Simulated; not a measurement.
# KTa3: structure types compared, part 2 of 4

2 trial structures of KTa3 are relaxed, then compared.

DFT PBE, scalar-relativistic, plane waves, PAW.

**6. Quick check of gap, pressure and forces (candidate B)**

The input, input.yaml:

```yaml
crystal:
  lattice:
    - [0.0, 3.6720109984, 3.6720109984]
    - [3.6720109984, 0.0, 3.6720109984]
    - [3.6720109984, 3.6720109984, 0.0]
  atoms:
    - { symbol: K, position: [0.0, 0.0, 0.0] }
    - { symbol: Ta, position: [0.5, 0.5, 0.5] }
    - { symbol: Ta, position: [0.25, 0.25, 0.25] }
    - { symbol: Ta, position: [0.75, 0.75, 0.75] }
basis:
  ecutwfc: 420
kpoints:
  mp_grid: { grid: [4, 4, 4] }
hamiltonian:
  xc: pbe
scf:
  occupations: { method: gaussian, width: 0.1 }
  lower_state_search: "off"
output:
  forces: true
  stress: true
  eigenvalues: true
```

Started as:

```sh
$ dft run input.yaml --threads 1 --pin off --max-ram 2560MiB --backend cpu --events-out ev --progress --plain --runs-dir out
```

Log (excerpt; [...] marks lines left out):

```text
[...]
SCF converged after 6 iterations
Free energy (F): -31327.945496 eV
[...]
E sigma→0 (E₀):  -31327.931400 eV
Entropy (-TS):   -0.028193 eV (-7.048 meV/atom)
Fermi energy:    11.640752 eV
[...]
--- Forces (eV/Å), atoms counted from 1 ---
  atom   1  K     -0.00000000     0.00000000     0.00000000
  atom   2  Ta     0.00000000    -0.00000000    -0.00000000
  atom   3  Ta     0.00000000    -0.00000000    -0.00000000
  atom   4  Ta     0.00000000     0.00000000     0.00000000
[...]
--- Stress (GPa, compression-positive) ---
      -13.867929       0.000000       0.000000
        0.000000     -13.867929      -0.000000
        0.000000      -0.000000     -13.867929
  P = ⅓ Tr σ = -13.8679 GPa (-138.679 kbar)
--- Band table (eV; the first three rows and the last of 8) ---
[...]
```

It took 1.7 s on 1 thread of Arm Neoverse V1, shared host; peak memory 0.31 GiB.

Read-out: pressure -13.9 GPa, largest force 0.00 eV/Å, gap on this mesh none (metal). Stress or forces are large, so a loose relaxation on a coarse mesh comes first.

**7. A loose first relaxation (candidate B)**

Changes to input.yaml since step 6:

```diff
@@ -23 +23,6 @@
   eigenvalues: true
+relax:
+  adjacent_minimum: "off"
+  f_tol: 0.04
+  max_steps: 70
+  cell: { stress_tol: 0.4 }
```

Started as:

```sh
$ dft run input.yaml --threads 1 --pin off --max-ram 2560MiB --backend cpu --events-out ev --progress --plain --runs-dir out
```

Log:

```text
Warning: RAYON_NUM_THREADS=1 ignored (pool sized by the plan → 1); use --threads N
Engine: dft, aarch64-unknown-linux-gnu
Pseudopotentials: kind: paw
Pseudopotential: K, paw, valence charge 9, recommended cutoff 420 eV (normal), K.paw
Pseudopotential: Ta, paw, valence charge 13, recommended cutoff 420 eV (normal), Ta.paw
Functional definition: PBE
  parameter kappa = 0.804
  parameter beta = 0.06672455060314922
  exchange = pbe_x(kappa = kappa, mu = beta*pi^2/3)
  correlation = pbe_c(beta = beta)
Crystal: 4 atoms, lattice volume = 99.024 Å³
Basis set: ecut = 420 eV, 1917 PW (Γ), exchange–correlation on 72×72×72 points (8 copies of the dense FFT grid, shifted against one another)
Bands: 29, of which v1, the nominal top of the filled ones, is band 24 counted from 1 (23 counted from 0)
Symmetry: 48 space group operations
Space group: Fm-3m (ITA 225), of the structure as read, at distance tolerance 4.6e-5 Å
k-points: 8 of 64
Non-local potential: K, projectors of the file, l = 0: 3, l = 1: 2, l = 2: 2
Non-local potential: Ta, projectors of the file, l = 0: 3, l = 1: 2, l = 2: 2, l = 3: 1
PAW form: soft (Blöchl's): semilocal exchange-correlation on the pseudo side does not see the compensation charge
PAW one-centre angular grid: K, 110 points (default); XC on 64 Gauss nodes
PAW one-centre angular grid: Ta, 590 points (default); XC on 64 Gauss nodes
Initial density: superposition of atomic densities (neutral atoms: chi_scale 0, normalization atom), corrected by the library's trained network
Initial wavefunctions: pseudopotential atomic-orbital guess
Functional: x = pbe(κ = 0.804, μ = 0.2195149727645171), c = pbe(β = 0.06672455060314922)
SCF iter   1: F=—  HF=-31327.949715 eV  |F-HF|=—  |Δ(HF+E_count)|=         —  Δρ=5.98e-3  dr2=3.36e-2  ethr=1.77e-3  ⟨swp⟩=4.9  Hψ=959  notcnv=0
preconditioner: auto → none  [insulator: Δε(μ)=0.128 eV  Ē_g=5.791 eV  σ=0.100 eV  W_gap=0.50  n_scr=14 (ndim 8)  ℏωp=17.5 eV  f_vac=0.000  D(μ)=5.44/eV (n_scr^D=58)  ε∞_Penn≈10.1]
SCF iter   2: F=—  HF=-31327.945672 eV  |F-HF|=—  |Δ(HF+E_count)|=   4.04e-3  Δρ=2.76e-3  dr2=6.35e-3  ethr=7.00e-5  ⟨swp⟩=2.0  Hψ=336  notcnv=0
SCF iter   3: F=—  HF=-31327.945440 eV  |F-HF|=—  |Δ(HF+E_count)|=   2.32e-4  Δρ=1.26e-3  dr2=9.91e-4  ethr=1.32e-5  ⟨swp⟩=2.0  Hψ=286  notcnv=0
SCF iter   4: F=—  HF=-31327.945492 eV  |F-HF|=—  |Δ(HF+E_count)|=   5.20e-5  Δρ=1.78e-4  dr2=2.26e-5  ethr=2.06e-6  ⟨swp⟩=2.0  Hψ=295  notcnv=0
SCF iter   5: F=—  HF=-31327.945496 eV  |F-HF|=—  |Δ(HF+E_count)|=   3.90e-6  Δρ=2.61e-5  dr2=3.83e-7  ethr=4.70e-8  ⟨swp⟩=2.1  Hψ=310  notcnv=0
SCF iter   6: F=-31327.945496 eV  HF=-31327.945496 eV  |F-HF|=3.27e-9  |Δ(HF+E_count)|=   1.40e-7  Δρ=5.31e-6  dr2=1.37e-8  ethr=2.08e-10  ⟨swp⟩=6.1  Hψ=1001  notcnv=0
SCF 1 converged in 6 iterations: F = -31327.945496 eV  dr2 = 1.37e-8
relax step   1: F+E_penalty+E_count = -31327.94549615 eV  Δ(F+E_penalty+E_count) = +0.000e0 eV  max|allowed force component| = 1.561e-17 eV/Å  Δτ_max = 0.0000 Å  P = -13.868 GPa  Ω = 99.024 Å³  (6 SCF iters, dr2 threshold 1.00e-7 eV, accepted)
Crystal: 4 atoms, lattice volume = 85.237 Å³
Basis set: ecut = 420 eV, 1687 PW (Γ), exchange–correlation on 72×72×72 points (8 copies of the dense FFT grid, shifted against one another)
Initial density: handed on by an earlier stage of this run
Initial wavefunctions: those handed on with the density
iter 1 solved again at ethr=2.12e-4 eV; its pass at ethr=3.10e-3 eV (dr2=1.02e-1 eV) is discarded
SCF iter   1: F=—  HF=-31328.757683 eV  |F-HF|=—  |Δ(HF+E_count)|=         —  Δρ=6.86e-3  dr2=1.01e-1  ethr=2.12e-4  ⟨swp⟩=1.1  Hψ=1349  notcnv=0
preconditioner: auto → Kerker (q_TF=auto, 2.479 Å⁻¹)  [metal: Δε(μ)=0.104 eV  Ē_g=6.102 eV  σ=0.100 eV  W_gap=0.44  n_scr=14 (ndim 8)  ℏωp=18.9 eV  f_vac=0.000  D(μ)=5.77/eV (n_scr^D=58)]
SCF iter   2: F=—  HF=-31328.746436 eV  |F-HF|=—  |Δ(HF+E_count)|=   1.12e-2  Δρ=3.56e-3  dr2=2.56e-2  ethr=2.11e-4  ⟨swp⟩=2.0  Hψ=262  notcnv=0
preconditioner: auto → none  [insulator: Δε(μ)=0.223 eV  Ē_g=6.198 eV  σ=0.100 eV  W_gap=0.51  n_scr=14 (ndim 8)  ℏωp=18.9 eV  f_vac=0.000  D(μ)=6.01/eV (n_scr^D=58)  ε∞_Penn≈10.3]
SCF iter   3: F=—  HF=-31328.740121 eV  |F-HF|=—  |Δ(HF+E_count)|=   6.32e-3  Δρ=1.12e-3  dr2=1.61e-3  ethr=5.33e-5  ⟨swp⟩=2.0  Hψ=324  notcnv=0
SCF iter   4: F=—  HF=-31328.739819 eV  |F-HF|=—  |Δ(HF+E_count)|=   3.02e-4  Δρ=1.95e-4  dr2=4.57e-5  ethr=3.36e-6  ⟨swp⟩=2.0  Hψ=327  notcnv=0
SCF iter   5: F=—  HF=-31328.739816 eV  |F-HF|=—  |Δ(HF+E_count)|=   3.19e-6  Δρ=3.87e-5  dr2=9.16e-7  ethr=9.51e-8  ⟨swp⟩=2.0  Hψ=337  notcnv=0
SCF iter   6: F=-31328.739816 eV  HF=-31328.739816 eV  |F-HF|=1.38e-9  |Δ(HF+E_count)|=   4.69e-7  Δρ=5.87e-6  dr2=1.74e-8  ethr=8.33e-10  ⟨swp⟩=6.4  Hψ=937  notcnv=0
SCF 2 converged in 6 iterations: F = -31328.739816 eV  dr2 = 1.74e-8
relax step   2: F+E_penalty+E_count = -31328.73981630 eV  Δ(F+E_penalty+E_count) = -7.943e-1 eV  max|allowed force component| = 7.282e-18 eV/Å  Δτ_max = 0.0000 Å  P = -2.985 GPa  Ω = 85.237 Å³  energy of the carried Pulay correction = +2.448e-3 eV  (6 SCF iters, dr2 threshold 4.00e-7 eV, accepted)
Crystal: 4 atoms, lattice volume = 82.106 Å³
Basis set: ecut = 420 eV, 1639 PW (Γ), exchange–correlation on 72×72×72 points (8 copies of the dense FFT grid, shifted against one another)
iter 1 solved again at ethr=1.61e-5 eV; its pass at ethr=3.10e-3 eV (dr2=7.73e-3 eV) is discarded
SCF iter   1: F=—  HF=-31328.762253 eV  |F-HF|=—  |Δ(HF+E_count)|=         —  Δρ=1.86e-3  dr2=7.43e-3  ethr=1.61e-5  ⟨swp⟩=1.2  Hψ=1212  notcnv=0
preconditioner: auto → none  [insulator: Δε(μ)=0.240 eV  Ē_g=6.329 eV  σ=0.100 eV  W_gap=0.55  n_scr=14 (ndim 8)  ℏωp=19.2 eV  f_vac=0.000  D(μ)=6.66/eV (n_scr^D=64)  ε∞_Penn≈10.2]
SCF iter   2: F=—  HF=-31328.760722 eV  |F-HF|=—  |Δ(HF+E_count)|=   1.53e-3  Δρ=7.62e-4  dr2=7.66e-4  ethr=1.55e-5  ⟨swp⟩=2.0  Hψ=316  notcnv=0
SCF iter   3: F=—  HF=-31328.760657 eV  |F-HF|=—  |Δ(HF+E_count)|=   6.56e-5  Δρ=3.13e-4  dr2=5.16e-5  ethr=1.59e-6  ⟨swp⟩=2.0  Hψ=289  notcnv=0
SCF iter   4: F=—  HF=-31328.760666 eV  |F-HF|=—  |Δ(HF+E_count)|=   9.07e-6  Δρ=7.84e-5  dr2=4.58e-6  ethr=1.07e-7  ⟨swp⟩=2.2  Hψ=317  notcnv=0
iter 5 did not close the SCF: its close was put off for the readings that it lacked (scf_convergence_deferred on its scf_iter line)
SCF iter   5: F=-31328.760666 eV  HF=-31328.760666 eV  |F-HF|=5.58e-8  |Δ(HF+E_count)|=   6.86e-7  Δρ=1.38e-5  dr2=5.11e-8  ethr=9.55e-9  ⟨swp⟩=2.0  Hψ=312  notcnv=0
SCF iter   6: F=-31328.760666 eV  HF=-31328.760666 eV  |F-HF|=4.95e-10  |Δ(HF+E_count)|=   6.45e-8  Δρ=1.55e-6  dr2=5.89e-10  ethr=1.06e-10  ⟨swp⟩=1.8  Hψ=775  notcnv=0
SCF 3 converged in 6 iterations: F = -31328.760666 eV  dr2 = 5.89e-10
relax step   3: F+E_penalty+E_count = -31328.76066644 eV  Δ(F+E_penalty+E_count) = -2.085e-2 eV  max|allowed force component| = 1.630e-17 eV/Å  Δτ_max = 0.0000 Å  P = +1.034 GPa  Ω = 82.106 Å³  energy of the carried Pulay correction = +3.056e-3 eV  (6 SCF iters, dr2 threshold 4.00e-7 eV, accepted)
Crystal: 4 atoms, lattice volume = 82.889 Å³
iter 1 solved again at ethr=1.11e-6 eV; its pass at ethr=3.10e-3 eV (dr2=5.32e-4 eV) is discarded
SCF iter   1: F=—  HF=-31328.763044 eV  |F-HF|=—  |Δ(HF+E_count)|=         —  Δρ=4.72e-4  dr2=4.94e-4  ethr=1.11e-6  ⟨swp⟩=2.0  Hψ=1161  notcnv=0
preconditioner: auto → none  [insulator: Δε(μ)=0.229 eV  Ē_g=6.335 eV  σ=0.100 eV  W_gap=0.55  n_scr=14 (ndim 8)  ℏωp=19.1 eV  f_vac=0.000  D(μ)=6.61/eV (n_scr^D=64)  ε∞_Penn≈10.1]
SCF iter   2: F=—  HF=-31328.762938 eV  |F-HF|=—  |Δ(HF+E_count)|=   1.06e-4  Δρ=1.97e-4  dr2=5.26e-5  ethr=1.03e-6  ⟨swp⟩=2.0  Hψ=321  notcnv=0
SCF iter   3: F=—  HF=-31328.762921 eV  |F-HF|=—  |Δ(HF+E_count)|=   1.70e-5  Δρ=7.79e-5  dr2=3.36e-6  ethr=1.10e-7  ⟨swp⟩=2.0  Hψ=290  notcnv=0
iter 4 did not close the SCF: its close was put off for the readings that it lacked (scf_convergence_deferred on its scf_iter line)
SCF iter   4: F=-31328.762922 eV  HF=-31328.762922 eV  |F-HF|=6.10e-8  |Δ(HF+E_count)|=   8.77e-7  Δρ=2.04e-5  dr2=3.13e-7  ethr=7.00e-9  ⟨swp⟩=2.0  Hψ=286  notcnv=0
iter 5 did not close the SCF: its close was put off for the readings that it lacked (scf_convergence_deferred on its scf_iter line)
SCF iter   5: F=-31328.762922 eV  HF=-31328.762922 eV  |F-HF|=3.33e-9  |Δ(HF+E_count)|=   6.72e-8  Δρ=3.05e-6  dr2=2.91e-9  ethr=6.53e-10  ⟨swp⟩=2.0  Hψ=296  notcnv=0
SCF iter   6: F=-31328.762922 eV  HF=-31328.762922 eV  |F-HF|=4.37e-11  |Δ(HF+E_count)|=   3.29e-9  Δρ=5.69e-7  dr2=1.24e-10  ethr=6.06e-12  ⟨swp⟩=1.0  Hψ=668  notcnv=0
SCF 4 converged in 6 iterations: F = -31328.762922 eV  dr2 = 1.24e-10
relax step   4: F+E_penalty+E_count = -31328.76292196 eV  Δ(F+E_penalty+E_count) = -2.256e-3 eV  max|allowed force component| = 1.970e-17 eV/Å  Δτ_max = 0.0000 Å  P = -0.040 GPa  Ω = 82.889 Å³  energy of the carried Pulay correction = +2.902e-3 eV  (6 SCF iters, dr2 threshold 4.00e-7 eV, accepted)
Initial wavefunctions: pseudopotential atomic-orbital guess (no wavefunctions were taken with the density)
iter 1 solved again at ethr=7.04e-9 eV; its pass at ethr=3.10e-3 eV (dr2=3.38e-6 eV) is discarded
SCF iter   1: F=—  HF=-31328.761555 eV  |F-HF|=—  |Δ(HF+E_count)|=         —  Δρ=1.45e-4  dr2=1.85e-6  ethr=7.04e-9  ⟨swp⟩=3.6  Hψ=1683  notcnv=0
preconditioner: auto → none  [insulator: Δε(μ)=0.230 eV  Ē_g=6.328 eV  σ=0.100 eV  W_gap=0.55  n_scr=14 (ndim 8)  ℏωp=19.1 eV  f_vac=0.000  D(μ)=6.59/eV (n_scr^D=64)  ε∞_Penn≈10.1]
SCF iter   2: F=—  HF=-31328.761553 eV  |F-HF|=—  |Δ(HF+E_count)|=   2.46e-6  Δρ=7.12e-5  dr2=4.21e-7  ethr=3.85e-9  ⟨swp⟩=1.5  Hψ=295  notcnv=0
SCF iter   3: F=—  HF=-31328.761554 eV  |F-HF|=—  |Δ(HF+E_count)|=   9.37e-7  Δρ=3.13e-6  dr2=3.24e-9  ethr=8.77e-10  ⟨swp⟩=2.2  Hψ=407  notcnv=0
iter 4 did not close the SCF: its close was put off for the readings that it lacked (scf_convergence_deferred on its scf_iter line)
SCF iter   4: F=-31328.761554 eV  HF=-31328.761554 eV  |F-HF|=1.15e-9  |Δ(HF+E_count)|=   2.61e-9  Δρ=1.03e-6  dr2=1.43e-9  ethr=6.75e-12  ⟨swp⟩=2.0  Hψ=332  notcnv=0
iter 5 did not close the SCF: its close was put off for the readings that it lacked (scf_convergence_deferred on its scf_iter line)
SCF iter   5: F=-31328.761554 eV  HF=-31328.761554 eV  |F-HF|=5.46e-11  |Δ(HF+E_count)|=  1.49e-10  Δρ=2.36e-7  dr2=7.43e-11  ethr=2.98e-12  ⟨swp⟩=2.0  Hψ=297  notcnv=0
SCF iter   6: F=-31328.761554 eV  HF=-31328.761554 eV  |F-HF|=3.64e-12  |Δ(HF+E_count)|=  3.64e-12  Δρ=4.04e-8  dr2=6.83e-13  ethr=1.00e-12  ⟨swp⟩=2.0  Hψ=565  notcnv=0
SCF 5 converged in 6 iterations: F = -31328.761554 eV  dr2 = 6.83e-13
relax step   5: F+E_penalty+E_count = -31328.76155385 eV  Δ(F+E_penalty+E_count) = +1.368e-3 eV  max|allowed force component| = 1.503e-17 eV/Å  Δτ_max = 0.0000 Å  P = -0.067 GPa  Ω = 82.889 Å³  stress off target by 6.69e-2 GPa  SCF on the basis re-selected at this cell (its energy is not comparable with the rows above)  (6 SCF iters)
basis re-selected at this cell: Δ(F+E_penalty+E_count) = +1.368e-3 eV, ΔP = -0.027 GPa vs the last step (what re-selecting the basis moved, of the pressure what is left beyond the Pulay correction that the steps carried, after the strain that the cell walked since its last selection, with what the two solves' SCF thresholds leave and, on support functions, any second-order correction that the steps lacked; it is no measure of the basis error at this ecutwfc). This SCF's stress stands 6.69e-2 GPa from its target on what of the cell is left free (relax.cell.stress_tol is 4.00e-1 GPa) and its largest allowed force component is 1.50e-17 eV/Å (relax.f_tol is 4.00e-2 eV/Å): within both
SCF converged after 6 iterations
Free energy (F): -31328.761554 eV
Harris-Foulkes:  -31328.761554 eV  (|F-HF|=3.64e-12)
Internal energy: -31328.728607 eV  (E = F + TS)
E sigma→0 (E₀):  -31328.745080 eV
Entropy (-TS):   -0.032947 eV (-8.237 meV/atom)
Fermi energy:    14.570939 eV
--- Per-component energies (eV) ---
  E_band       = -492.524717
  E_kinetic    = 1347.856829
  E_local      = -2379.377725  (includes V_loc(G=0)·N_el)
  E_nonlocal   = 57.573617
  E_hartree    = 809.924171
  E_xc         = -787.084456
  E_vxc        = -772.632123  (∫ρ·V_xc dr)
  E_paw        = -25970.473756  (= ΣΔE_a)
  E_vpaw       = -365.794166  (= ΣTr[D̂ρ^β])
  E_aug_tail   = 0.000496  (compensation charges beyond the density's cutoff)
  E_ewald      = -4407.147781
  E_smearing   = -0.032947  (= −TS)
  E_closure    = -0.000000  (closes the sum)
  Σ components = -31328.761554   (vs F -31328.761554, Δ=0.00e0)
--- Forces (eV/Å), atoms counted from 1 ---
  atom   1  K     -0.00000000     0.00000000     0.00000000
  atom   2  Ta     0.00000000    -0.00000000     0.00000000
  atom   3  Ta    -0.00000000    -0.00000000    -0.00000000
  atom   4  Ta     0.00000000    -0.00000000     0.00000000
  max |Σ_I F_I| component: 4.63e-18 eV/Å
--- Stress (GPa, compression-positive) ---
       -0.066887      -0.000000      -0.000000
       -0.000000      -0.066887      -0.000000
       -0.000000      -0.000000      -0.066887
  P = ⅓ Tr σ = -0.0669 GPa (-0.669 kbar)
--- Band table (eV; the first three rows and the last of 8) ---
  k-point 0: bands = ["-53.3953", "-53.3826", "-52.5507", "-19.9153", "-19.9153", "-19.9153", "-19.8590", "-19.8590", "-19.8590", "-19.0206", "-19.0206", "-19.0206", "-15.3922", "0.8163", "0.8163", "0.8163", "8.1077", "11.8397", "11.8397", "13.9054", "13.9054", "13.9054", "13.9741", "13.9741", "13.9741", "16.4448", "16.4448", "16.4448", "18.1635"]
  k-point 1: bands = ["-53.3931", "-53.3843", "-52.5514", "-19.9330", "-19.9189", "-19.9189", "-19.8635", "-19.8635", "-19.8420", "-19.0285", "-19.0125", "-19.0125", "-15.3803", "0.7648", "0.8166", "0.8166", "9.0101", "12.3845", "12.3845", "12.9968", "13.4471", "13.6612", "13.6612", "14.1465", "14.1465", "15.8232", "15.8232", "16.3634", "17.9605"]
  k-point 2: bands = ["-53.3886", "-53.3882", "-52.5521", "-19.9221", "-19.9221", "-19.9118", "-19.8690", "-19.8682", "-19.8682", "-19.0307", "-19.0044", "-19.0044", "-15.3694", "0.7246", "0.8173", "0.8173", "10.6817", "11.6252", "13.1388", "13.2731", "13.2731", "13.7124", "13.7124", "13.9906", "13.9906", "14.8144", "14.8391", "14.8391", "17.8947"]
  k-point 7: bands = ["-53.3881", "-53.3881", "-52.5526", "-20.0148", "-19.9345", "-19.9074", "-19.9074", "-19.8019", "-19.8010", "-19.0235", "-19.0235", "-18.9893", "-15.3647", "0.7761", "0.7761", "0.8291", "11.2290", "11.5114", "11.5114", "12.8524", "13.9387", "13.9613", "13.9613", "14.7216", "14.7216", "14.9671", "15.1740", "15.6290", "17.6492"]
--- Relaxed structure (4 steps of the walk, 4 accepted, 1 SCFs on fresh bases) ---
  F+E_penalty+E_count = -31328.76155385 eV   max|allowed force component| = 1.503e-17 eV/Å   (the final SCF, on the basis selected at the relaxed cell)
  cell:  # Å, volume = 82.8891 Å³
    - [1.094509797222377e-33, 3.4606353939705525, 3.4606353939705525]
    - [3.4606353939705525, 1.1910432126893443e-33, 3.4606353939705525]
    - [3.4606353939705525, 3.4606353939705525, 5.08542013439384e-34]
  atoms:
    - { symbol: K, position: [-5.295097468307822e-36, 9.13176892728324e-36, -2.2619608516060688e-35] }
    - { symbol: Ta, position: [0.49999999999999994, 0.49999999999999994, 0.49999999999999994] }
    - { symbol: Ta, position: [0.24999999999999997, 0.24999999999999997, 0.24999999999999997] }
    - { symbol: Ta, position: [0.7499999999999999, 0.7499999999999999, 0.7499999999999999] }
```

It took 9.3 s on 1 thread of Arm Neoverse V1, shared host; peak memory 0.32 GiB.

Relaxation path:

```csv
step,E - E(step 1) (eV/cell),largest force component (eV/Å),pressure (GPa),volume (Å³)
1,0.0000,0.0000,-13.87,99.02
2,-0.7943,0.0000,-2.99,85.24
3,-0.8152,0.0000,1.03,82.11
4,-0.8174,0.0000,-0.04,82.89
5,-0.8161,0.0000,-0.07,82.89
```

Step 1 is the start. Step 5 repeats the geometry before it on a plane-wave basis chosen anew for that cell, so its energy need not be comparable with the rows above.

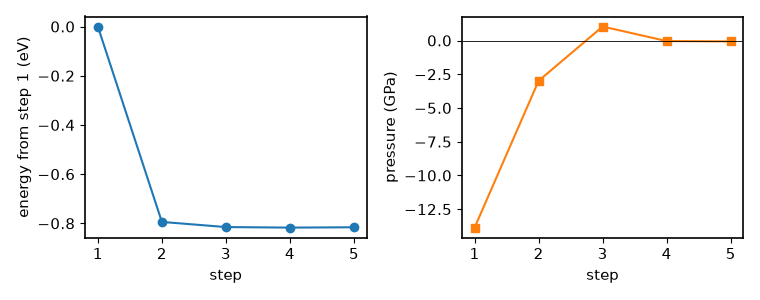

Energy and pressure along the relaxation.

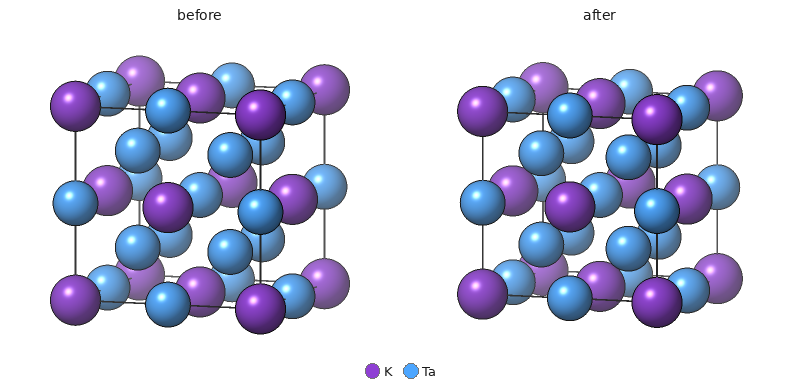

The structure before (left) and after (right) the relaxation, drawn at the same scale.

Lengths and angles in the start's conventional setting:

|  | before | after | change |
| --- | --- | --- | --- |
| a (Å) | 7.344 | 6.921 | -5.8 % |
| b (Å) | 7.344 | 6.921 | -5.8 % |
| c (Å) | 7.344 | 6.921 | -5.8 % |
| volume (Å³/atom) | 24.76 | 20.72 | -16.3 % |
| shortest distance (Å) | 3.180 | 2.997 | -5.8 % |
| space group (0.01 Å) | Fm-3m | Fm-3m | same |

The run keeps the 48 symmetry operations of the start, so it could not have lowered the symmetry.

(Part 2 of 4 ends here.)
